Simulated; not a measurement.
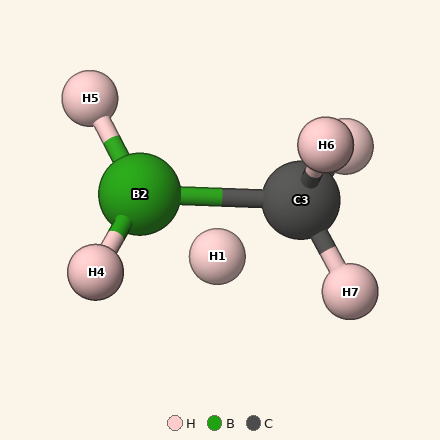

The system is the reacting system CH6B, spin multiplicity 2; the picture shows the reference structure. 
- Coordinates scanned: (1) distance H1–C3 (bond that forms); (2) distance H1–B2 (bond that breaks).
- Relaxed at each point: all other coordinates.
- Grid: 13 × 13 points.
- Points are written as (first, second).
- All energies are given in eV relative to the lowest grid point.
- Energies and slopes of some neighbouring points disagree (a jump in structure or state, or too coarse a mesh).
- Computed with an electronic-structure code, UKS PBE0-D4/def2-SVP.

Its coordinates:

```json
{"atom": "H", "x (Å)": "0.2645", "y (Å)": "0.2239", "z (Å)": "-1.0630"}
{"atom": "B", "x (Å)": "0.9506", "y (Å)": "0.1065", "z (Å)": "0.2832"}
{"atom": "C", "x (Å)": "-0.7000", "y (Å)": "-0.0954", "z (Å)": "-0.1090"}
{"atom": "H", "x (Å)": "1.2487", "y (Å)": "1.1899", "z (Å)": "0.7136"}
{"atom": "H", "x (Å)": "1.5901", "y (Å)": "-0.9102", "z (Å)": "0.3569"}
{"atom": "H", "x (Å)": "-1.0571", "y (Å)": "-0.3279", "z (Å)": "0.9294"}
{"atom": "H", "x (Å)": "-1.2914", "y (Å)": "0.7834", "z (Å)": "-0.4080"}
{"atom": "H", "x (Å)": "-1.0055", "y (Å)": "-0.9700", "z (Å)": "-0.7031"}
```

Range: distance H1–C3 (bond that forms) from 0.963 to 2.163 Å; distance H1–B2 (bond that breaks) from 1.035 to 2.235 Å.

Predict the map.

Answer. The lowest grid point is at (1.091 Å, 1.990 Å). Some other grid points that lie below all their computed neighbours, which need not make them true minima: (1.801 Å, 1.247 Å) (0.0030 eV higher). The highest grid point, (0.963 Å, 1.035 Å), lies 2.43 eV above the lowest.

```
second ↓, first →  0.963  1.017  1.091  1.175  1.267  1.365  1.468  1.575  1.686  1.801  1.918  2.039  2.163
            2.235   0.55   0.24   0.06   0.08   0.28   0.58   0.94   1.23   1.11   0.95   0.82   0.71   0.63
            2.111   0.48   0.18   0.01   0.05   0.26   0.59   0.96   1.22   1.04   0.88   0.76   0.66   0.59
            1.990   0.45   0.16   0.00   0.05   0.28   0.61   1.00   1.11   0.94   0.80   0.68   0.60   0.53
            1.873   0.92   0.61   0.44   0.46   0.66   1.32   1.14   0.96   0.81   0.69   0.59   0.51   0.46
            1.758   0.93   0.62   0.42   0.43   0.60   1.08   0.93   0.78   0.65   0.55   0.47   0.42   0.38
            1.647   0.96   0.63   0.41   0.39   0.53   0.83   0.70   0.58   0.48   0.40   0.34   0.31   0.29
            1.540   1.00   0.65   0.42   0.36   0.45   0.57   0.47   0.37   0.29   0.24   0.21   0.20   0.21
            1.437   1.07   0.71   0.44   0.34   0.37   0.36   0.27   0.19   0.13   0.10   0.10   0.12   0.16
            1.339   1.19   0.80   0.50   0.35   0.29   0.21   0.13   0.07   0.02   0.01   0.02   0.07   0.15
            1.247   1.37   0.96   0.62   0.41   0.28   0.18   0.09   0.04   0.01   0.00   0.03   0.09   0.16
            1.163   1.65   1.22   0.84   0.58   0.41   0.28   0.20   0.14   0.12   0.12   0.15   0.20   0.25
            1.089   2.03   1.58   1.17   0.88   0.68   0.55   0.45   0.40   0.37   0.38   0.40   0.44   0.47
            1.035   2.43   1.97   1.54   1.23   1.02   0.87   0.78   0.72   0.70   0.70   0.72   0.74   0.76
```

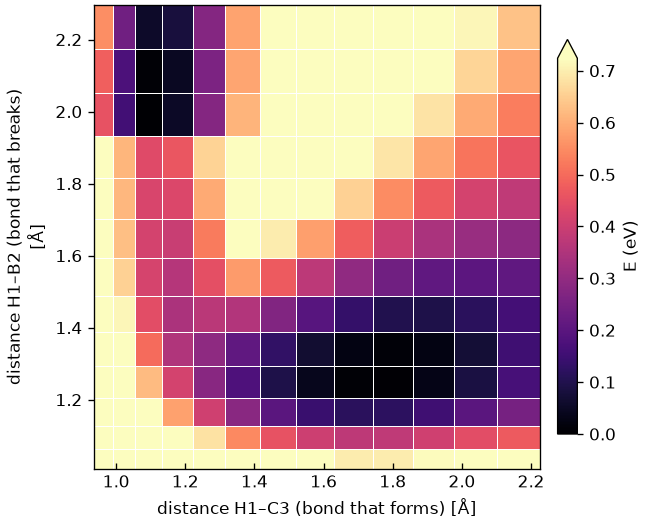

The picture shows one coloured cell a grid point, one colour for all values above the top of the scale.

Time for the 169 points that were run: 27 min on 1 thread of Arm Neoverse V2, on a shared host.
